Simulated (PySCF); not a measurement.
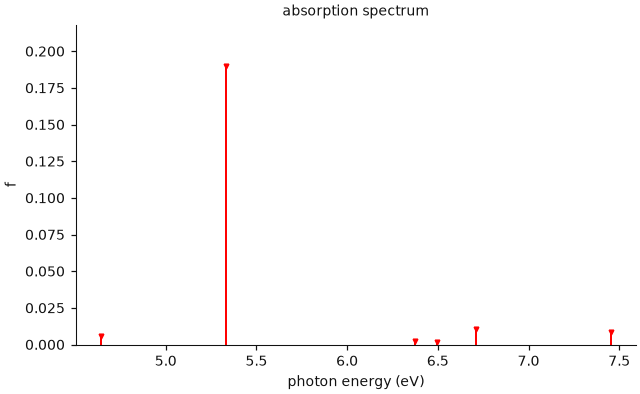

Computed absorption of C₃H₄BF₄N, SMILES F[BH2-][N+]#CCC(F)(F)F. Vertical TDDFT excitations, PBE0/def2-SVPD with PySCF 2.14.0, at a GFN2-xTB geometry (no frequency check), gas phase. The lowest 6 singlet states are shown.

Does any vertical transition fall in the visible?

No singlet lies below 3.1 eV (beyond 400 nm), so at this level no vertical transition falls in the visible.

Which of the computed transitions is the brightest, and what character does the calculation give it?

S2 at 5.33 eV (232 nm), f = 0.190, mainly HOMO → LUMO+1 (80 %).

Known limits of this run: the tight-binding geometry is rougher than a DFT one and adds to the error; core orbitals are frozen in the response.

Cost: the TDDFT PBE0/def2-SVPD run behind this (13 atoms in its input) took 45 s of wall time on one thread of Arm Neoverse V1, with a peak memory of 0.85 GiB. The host was shared, so the time is rough.
